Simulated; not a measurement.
# Local environments in random alloy of the tetragonal HfO2-TiO2 line, x = 0.1875 (96 atoms)

The cell holds 96 atoms: 26 Hf, 64 O and 6 Ti. Its edges and angles: a = 10.059 Å, b = 10.059 Å, c = 10.362 Å, α = 90.0°, β = 90.0°, γ = 90.0°. It derives from HfO2 (tetragonal HfO2-TiO2) and TiO2, repeated 2×2×2. Tetragonal HfO2-TiO2: 96 atoms, 6 of 32 Hf sites given to Ti at random, cell and internal coordinates interpolated linearly between the end members (Vegard's rule); not relaxed, displaced by a Gaussian of 0.02 Å. Lattice constants are starting values near those of PBE.

Computed with an electronic-structure code: Kohn-Sham DFT, PBE, PAW (set soft_2), plane waves; cutoff 420 eV, Γ point, fixed occupations. Geometry: the geometry as built.

The whole cell was solved; only parts of it are printed.

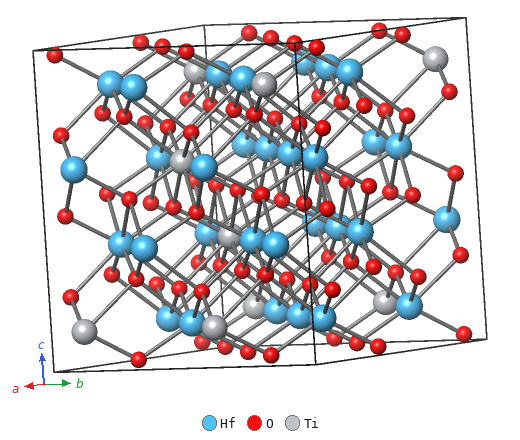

The whole cell (hafnium blue, oxygen red, titanium light grey). Some periodic images of atoms are drawn too.

The surroundings of O54, which bears the longest force, nearest first, numbered as they follow in the input and with coordinates relative to it.

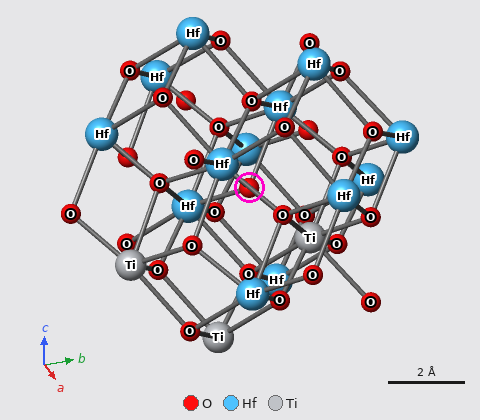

The atoms of the table, within 5.0 Å (arrows a, b, c point along x, y, z); some may hide others; the central atom is ringed.

```csv
atom,x,y,z,distance (Å),bonds,Löwdin charge (e),Fx,Fy,Fz (eV/Å)
O54,0.00,0.00,0.00,0.00,4,-0.66,1.57,1.37,-0.26
Hf73,-1.22,-1.26,-0.99,2.01,8,1.42,-0.13,-0.02,-0.35
Ti7,1.28,1.28,-1.04,2.09,8,1.45,0.19,-0.35,-0.10
Hf32,1.27,-1.24,1.58,2.37,8,1.44,-0.23,0.35,-0.48
Hf50,-1.22,1.27,1.59,2.37,8,1.43,0.27,0.70,-0.50
O52,-2.45,0.02,0.54,2.51,4,-0.68,-0.88,-0.55,0.45
O65,0.06,0.03,-2.56,2.56,4,-0.68,1.02,-1.14,-0.75
O4,2.53,0.04,0.50,2.58,4,-0.68,-0.50,-0.47,0.32
O82,-0.01,-2.52,0.55,2.58,4,-0.67,0.72,0.62,-0.33
O53,0.02,0.01,2.61,2.61,4,-0.66,0.00,-0.09,-0.13
O58,0.04,2.58,0.53,2.63,4,-0.68,-0.38,-0.78,-0.20
O51,-2.50,-0.04,-2.03,3.22,4,-0.68,-0.16,0.32,-0.13
O57,0.07,2.49,-2.07,3.23,4,-0.66,0.43,-0.31,1.11
O81,0.01,-2.51,-2.05,3.24,4,-0.67,1.26,-0.83,0.64
O3,2.57,0.00,-2.05,3.29,4,-0.67,-1.37,1.47,0.10
O84,-2.52,-2.51,0.02,3.56,4,-0.68,0.06,-0.01,0.17
O36,2.54,-2.49,0.00,3.56,4,-0.67,-1.15,-1.24,-0.47
O12,2.52,2.51,0.02,3.56,4,-0.67,-0.42,-0.53,-0.90
O60,-2.50,2.54,0.01,3.56,4,-0.68,-0.22,0.13,0.33
O69,0.00,2.49,3.10,3.97,4,-0.67,-0.79,1.13,1.44
O93,-0.01,-2.48,3.12,3.99,4,-0.68,0.50,-0.22,0.27
O63,-2.48,0.02,3.13,4.00,4,-0.66,-0.39,0.24,-0.23
O15,2.52,0.04,3.13,4.02,4,-0.67,0.14,-0.55,0.04
Hf62,-1.21,1.27,-3.62,4.02,8,1.42,0.01,-0.36,0.54
Ti44,1.30,-1.25,-3.62,4.04,8,1.44,-0.03,0.00,0.48
Hf55,-3.74,1.26,-1.01,4.08,8,1.43,0.40,-0.22,-0.16
Hf49,-1.22,3.79,-1.01,4.11,8,1.44,0.59,-0.13,0.45
Ti31,1.30,-3.76,-1.02,4.11,8,1.45,-0.39,-0.12,-0.18
Hf25,3.80,-1.23,-1.01,4.12,8,1.42,-0.25,-0.12,-0.48
Hf74,-1.23,-3.73,1.58,4.24,8,1.42,0.30,-0.96,0.15
Hf2,3.77,1.28,1.53,4.27,8,1.43,0.00,-0.36,0.83
Hf80,-3.76,-1.28,1.59,4.28,8,1.44,0.19,0.68,-0.36
Hf8,1.30,3.80,1.58,4.32,8,1.42,-0.87,-0.19,-0.25
O71,-2.50,2.50,-2.55,4.36,4,-0.67,0.39,0.02,-0.10
O95,-2.49,-2.49,-2.57,4.36,4,-0.66,-0.09,-0.35,-0.03
O35,2.55,-2.49,2.59,4.40,4,-0.66,-0.39,0.03,0.40
O47,2.55,-2.50,-2.57,4.41,4,-0.67,-1.33,0.83,-0.69
O11,2.52,2.52,2.60,4.41,4,-0.67,0.06,0.09,0.23
O23,2.56,2.56,-2.53,4.41,4,-0.68,0.91,-1.16,-1.08
O83,-2.48,-2.51,2.65,4.41,4,-0.67,-0.74,0.29,-0.05
O59,-2.49,2.52,2.64,4.42,4,-0.67,-1.02,1.10,-0.74
Hf85,-1.29,-1.21,4.17,4.53,8,1.43,1.36,-0.29,0.05
Hf19,1.28,1.28,4.18,4.55,8,1.42,-0.69,-0.28,-0.27
O78,0.03,-5.01,0.06,5.01,4,-0.67,1.05,1.03,-1.40
O6,-5.03,0.01,0.00,5.03,4,-0.67,0.57,0.24,0.50
O6,5.03,0.01,0.00,5.03,4,-0.67,0.57,0.24,0.50
```

The column of bonds counts only the pairs O-Hf within 2.82 Å, O-Ti within 2.64 Å; other neighbours, such as metal atoms beside each other in a compound, aren't counted, and periodic images can show an atom twice.

The surroundings of Ti56, one of the 6 Ti atoms, nearest first, numbered as they follow in the input and with coordinates relative to it.

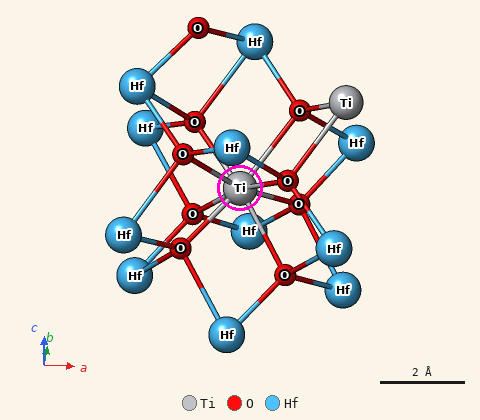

The atoms of the table, within 4.0 Å (arrows a, b, c point along x, y, z); some may hide others; the central atom is ringed.

```
atom      x      y      z  distance (Å)  bonds  Löwdin charge (e)     Fx     Fy  Fz (eV/Å)
Ti56   0.00   0.00   0.00          0.00      8               1.45   0.15   0.04       0.21
 O29  -1.25   1.24   1.02          2.03      4              -0.66   0.96  -0.71      -0.60
 O76   1.31   1.23  -1.04          2.08      4              -0.67  -1.40  -0.98       0.73
 O10  -1.27  -1.28  -1.03          2.08      4              -0.66   1.22   1.28       0.41
 O59   1.26  -1.28   1.06          2.09      4              -0.67  -1.02   1.10      -0.74
 O30  -1.25   1.24  -1.54          2.33      4              -0.68   0.31  -0.28      -0.04
 O87   1.27   1.23   1.55          2.35      4              -0.66   0.46  -1.00       0.76
 O21  -1.27  -1.25   1.56          2.37      4              -0.68   0.25   0.02      -0.08
 O60   1.26  -1.26  -1.56          2.37      4              -0.68  -0.22   0.13       0.33
Hf26  -2.55   2.49   0.01          3.56      8               1.42   0.95  -0.23      -0.80
Hf74   2.52   2.53   0.01          3.57      8               1.42   0.30  -0.96       0.15
 Hf2  -2.53  -2.52  -0.05          3.57      8               1.43   0.00  -0.36       0.83
Hf50   2.53  -2.53   0.01          3.58      8               1.43   0.27   0.70      -0.50
 Hf1  -2.48  -0.03  -2.61          3.60      8               1.43  -0.44  -0.10       0.20
Ti61   2.49  -0.01   2.60          3.60      8               1.45   0.11   0.34      -0.33
Hf79   0.00   2.47  -2.62          3.60      8               1.44  -0.15   0.19       0.48
Hf67   0.02  -2.51   2.58          3.60      8               1.43  -0.88   0.03      -0.18
Hf49   2.53  -0.02  -2.59          3.62      8               1.44   0.59  -0.13       0.45
Hf55   0.01  -2.54  -2.58          3.62      8               1.43   0.40  -0.22      -0.16
Hf91   0.02   2.53   2.60          3.63      8               1.44  -0.24  -1.17      -0.16
Hf13  -2.53  -0.01   2.62          3.64      8               1.43   0.85  -0.59      -0.18
 O42  -1.21   1.20   3.65          4.03      4              -0.68  -0.54   0.41      -0.34
```

The column of bonds counts only the pairs O-Hf within 2.82 Å, O-Ti within 2.64 Å; other neighbours, such as metal atoms beside each other in a compound, aren't counted, and periodic images can show an atom twice.

Local excerpt of 46 atoms (numbers count through the whole input) about O65, picked at random; x, y, z are measured from there.

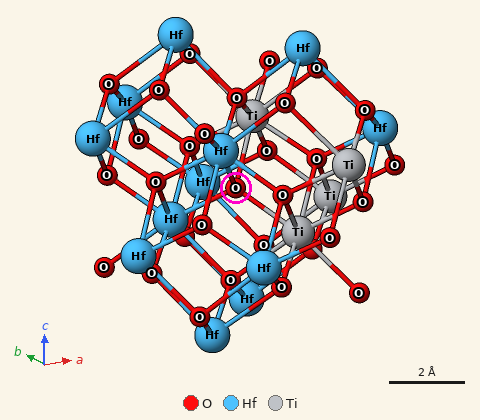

The atoms of the table, within 5.0 Å (arrows a, b, c point along x, y, z); some may hide others; the central atom is ringed.

```csv
atom,x,y,z,distance (Å),bonds,Löwdin charge (e),Fx,Fy,Fz (eV/Å)
O65,0.00,0.00,0.00,0.00,4,-0.68,1.02,-1.14,-0.75
Hf62,-1.27,1.23,-1.06,2.06,8,1.42,0.01,-0.36,0.54
Ti44,1.24,-1.28,-1.06,2.07,8,1.44,-0.03,0.00,0.48
Ti7,1.22,1.25,1.52,2.31,8,1.45,0.19,-0.35,-0.10
Hf73,-1.28,-1.29,1.57,2.40,8,1.42,-0.13,-0.02,-0.35
O57,0.01,2.45,0.49,2.50,4,-0.66,0.43,-0.31,1.11
O54,-0.06,-0.03,2.56,2.56,4,-0.66,1.57,1.37,-0.26
O3,2.51,-0.04,0.51,2.56,4,-0.67,-1.37,1.47,0.10
O81,-0.05,-2.54,0.50,2.59,4,-0.67,1.26,-0.83,0.64
O66,-0.07,-0.01,-2.60,2.60,4,-0.68,0.34,-0.22,0.04
O51,-2.56,-0.07,0.53,2.61,4,-0.68,-0.16,0.32,-0.13
O16,2.46,-0.02,-2.04,3.20,4,-0.65,0.02,0.01,1.20
O70,-0.06,2.47,-2.05,3.21,4,-0.67,0.43,0.94,-0.66
O64,-2.55,0.00,-2.08,3.29,4,-0.67,-0.29,-0.47,-0.16
O94,-0.01,-2.55,-2.09,3.30,4,-0.67,0.79,1.05,0.97
O23,2.50,2.52,0.03,3.55,4,-0.68,0.91,-1.16,-1.08
O71,-2.56,2.47,0.01,3.55,4,-0.67,0.39,0.02,-0.10
O47,2.49,-2.54,-0.02,3.56,4,-0.67,-1.33,0.83,-0.69
O95,-2.55,-2.52,-0.01,3.58,4,-0.66,-0.09,-0.35,-0.03
O4,2.47,0.01,3.05,3.93,4,-0.68,-0.50,-0.47,0.32
O52,-2.51,-0.01,3.09,3.98,4,-0.68,-0.88,-0.55,0.45
O58,-0.02,2.54,3.09,4.00,4,-0.68,-0.38,-0.78,-0.20
Hf19,1.21,1.25,-3.62,4.02,8,1.42,-0.69,-0.28,-0.27
O82,-0.07,-2.55,3.11,4.02,4,-0.67,0.72,0.62,-0.33
Hf85,-1.35,-1.24,-3.63,4.07,8,1.43,1.36,-0.29,0.05
Hf20,1.24,3.76,-1.03,4.09,8,1.43,-0.68,-0.12,0.14
Ti14,3.75,1.23,-1.07,4.09,8,1.45,0.13,-0.36,0.53
Hf86,-1.32,-3.75,-1.04,4.11,8,1.43,0.87,-0.72,-0.17
Hf92,-3.79,-1.30,-1.07,4.15,8,1.44,-0.62,0.89,0.40
Hf25,3.74,-1.26,1.55,4.24,8,1.42,-0.25,-0.12,-0.48
Hf49,-1.28,3.75,1.54,4.26,8,1.44,0.59,-0.13,0.45
Ti31,1.24,-3.79,1.53,4.27,8,1.45,-0.39,-0.12,-0.18
Hf55,-3.81,1.23,1.55,4.29,8,1.43,0.40,-0.22,-0.16
O12,2.46,2.48,2.58,4.34,4,-0.67,-0.42,-0.53,-0.90
O24,2.45,2.46,-2.61,4.35,4,-0.67,0.64,0.57,0.64
O36,2.48,-2.52,2.56,4.37,4,-0.67,-1.15,-1.24,-0.47
O48,2.47,-2.52,-2.59,4.38,4,-0.68,-0.04,0.06,-0.19
O72,-2.56,2.47,-2.59,4.40,4,-0.66,1.17,1.47,-0.64
O60,-2.56,2.51,2.57,4.41,4,-0.68,-0.22,0.13,0.33
O96,-2.55,-2.54,-2.60,4.44,4,-0.66,-0.02,0.26,0.40
O84,-2.58,-2.54,2.57,4.44,4,-0.68,0.06,-0.01,0.17
Hf32,1.21,-1.27,4.13,4.49,8,1.44,-0.23,0.35,-0.48
Hf50,-1.28,1.24,4.15,4.51,8,1.43,0.27,0.70,-0.50
O17,4.99,-0.01,-0.01,4.99,4,-0.66,-0.74,0.77,-1.24
O89,-0.04,-5.03,-0.01,5.03,4,-0.68,0.27,-0.29,0.04
O89,-0.04,5.03,-0.01,5.03,4,-0.68,0.27,-0.29,0.04
```

The column of bonds counts only the pairs O-Hf within 2.82 Å, O-Ti within 2.64 Å; other neighbours, such as metal atoms beside each other in a compound, aren't counted, and periodic images can show an atom twice.

Length of the force by element:

| element | coordination | atoms | mean length of the force (eV/Å) | spread | least | most |
| --- | --- | --- | --- | --- | --- | --- |
| Hf | all | 26 | 0.840 | 0.292 | 0.379 | 1.39 |
| O | all | 64 | 0.952 | 0.612 | 0.154 | 2.10 |
| Ti | all | 6 | 0.456 | 0.116 | 0.259 | 0.654 |

Löwdin charges by element (they lack the spilled electrons, 0.031 e an atom on average):

```
element  coordination  atoms  mean charge (e)  spread   least    most
     Hf           all     26             1.43  0.0071    1.42    1.44
      O           all     64           -0.671  0.0076  -0.688  -0.653
     Ti           all      6             1.45  0.0032    1.44    1.45
```

Only the Γ point is sampled, in a cell whose shortest periodic width is 10 Å. The Löwdin charges lack the electrons that the projection spills, 0.031 e an atom on average.

Run time: 83 s on 4 threads of Arm Neoverse N1, shared host (SCF and DOS, PBE, Hf13Ti3O32, 96 atoms, k-mesh 1×1×1, cutoff 420 eV).

[Logs are printed without paths, hosts, clocks, repeated set-up lines and the standing remarks that a program may print on its own settings, such as how far it seeks lower states.]

[Hosts, paths, dates, database ids (printed as entryN), source tags and the programs' standing remarks are cut or masked in the printed files.]
